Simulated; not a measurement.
C$_{4}$H$_{3}$F$_{3}$O (SMILES CC(=C=O)C(F)(F)F)

Input file:

```
basis:
  gaussian:
    orbitals: def2-SVPD
crystal:
  periodic: [false, false, false]
  atoms:
    - {symbol: C, position_ang: [-0.305923, -2.919383, 0.123791]}
    - {symbol: C, position_ang: [0.844262, -2.348148, -0.678905]}
    - {symbol: C, position_ang: [2.113180, -2.557890, -0.357765]}
    - {symbol: C, position_ang: [0.547417, -1.513005, -1.883366]}
    - {symbol: F, position_ang: [-0.169371, -2.194701, -2.798437]}
    - {symbol: F, position_ang: [1.673376, -1.085393, -2.483603]}
    - {symbol: F, position_ang: [-0.185190, -0.426615, -1.568806]}
    - {symbol: O, position_ang: [3.215654, -2.758393, -0.052545]}
    - {symbol: H, position_ang: [0.054925, -3.508518, 0.978050]}
    - {symbol: H, position_ang: [-0.926093, -3.575289, -0.508021]}
    - {symbol: H, position_ang: [-0.943373, -2.108386, 0.511040]}
hamiltonian:
  xc: {name: PBE0}
output: {forces: true, orbitals: {seedname: orbitals}}
```

Run with:

```sh
dft run input.yaml --threads 2 --pin off --max-ram 4350MiB --events-out events.jsonl --progress --plain --runs-dir runs
```

Geometry: B3LYP/def2-SVP.

Theory: isolated molecule in a Gaussian basis; Kohn-Sham density functional theory, functional PBE0.

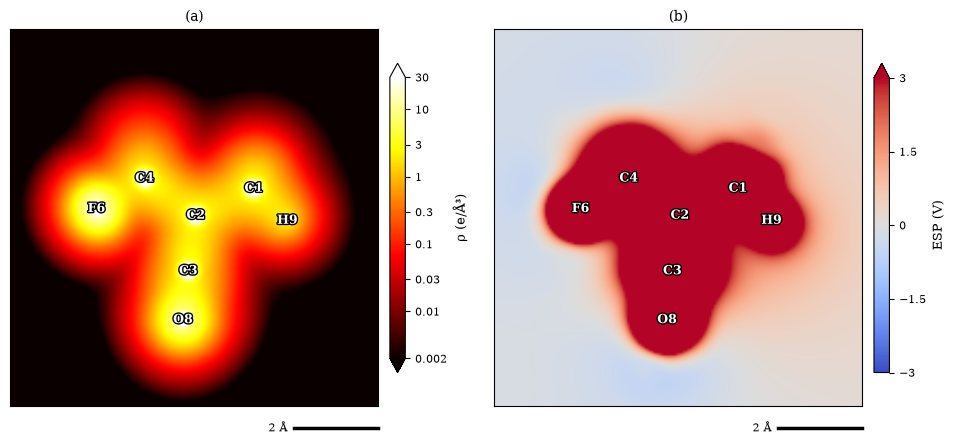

Figure 1. (a) total electron density; (b) molecular electrostatic potential on the plane of atoms C1, C2 and C4.

Question: Interpret the plot.

Answer: Atoms in the plane: C, F, O and H. C–O (1.16 Å): ρ is about 3.7 e/Å³ halfway. C–C (1.33 Å): the density is about 2.2 e/Å³ at the midpoint. C–F (1.35 Å): ρ is about 2.3 e/Å³ halfway, with its minimum of 1.8 e/Å³ about 0.5 Å from C. C–H (1.10 Å): the density is about 1.9 e/Å³ at the midpoint. C–C (1.50 Å): the density is about 1.8 e/Å³ at the midpoint. In this plane, outside the dense part of the molecule, the potential is most negative (−0.6 V) near O8.

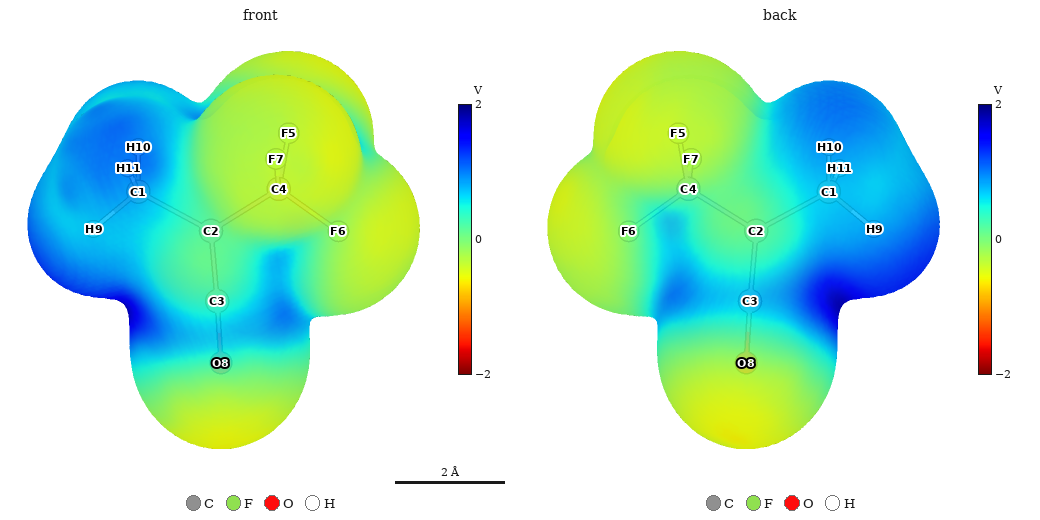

Figure 2. The molecular electrostatic potential painted on the density surface at 0.002 e/bohr³, seen from the front and from behind; the colour scale runs from red (negative) to blue (positive).

Question: Describe the electrostatic potential map.

Answer: The most negative region (about −0.6 V, or −14 kcal/mol for a unit charge) lies over F7 and O8, the most positive (about +1.7 V, or +39 kcal/mol for a unit charge) over C3.

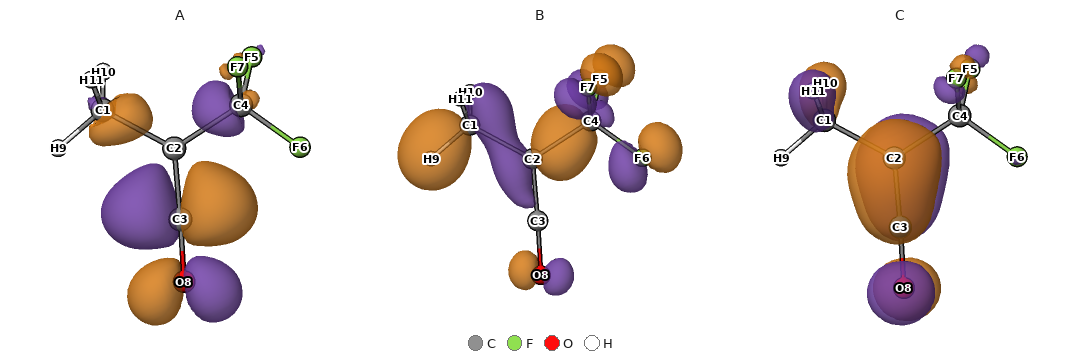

Figure 3. Three frontier orbitals at ±0.15 Å⁻³ᐟ² (orange and purple are the two phases), in no order.

Question: Order the three orbitals by energy and name them.

Answer: B is the HOMO−1 (−11.24 eV). It lies mainly on C1 (about 20 %), C2 (about 15 %), F6 (about 15 %), C4 (about 10 %), H9 (about 10 %), F7 (about 10 %) and F5 (about 10 %). C is the HOMO (−7.55 eV). Its weight (Hirshfeld) is mainly on C2 (about 40 %), O8 (about 20 %), C3 (about 20 %) and C1 (about 5 %). A is the LUMO (−1.80 eV). By Hirshfeld shares it lies mainly on C3 (about 45 %), O8 (about 30 %), C2 (about 10 %) and C1 (about 5 %); π-antibonding (π*) across C3–O8.

Question: What is the HOMO–LUMO gap?

Answer: 5.75 eV between the orbital energies.

The run behind this (11 atoms in its input) needed 7.2 s on 2 threads of Intel Xeon at 2.7 GHz. The host was shared, and the program was a development build.
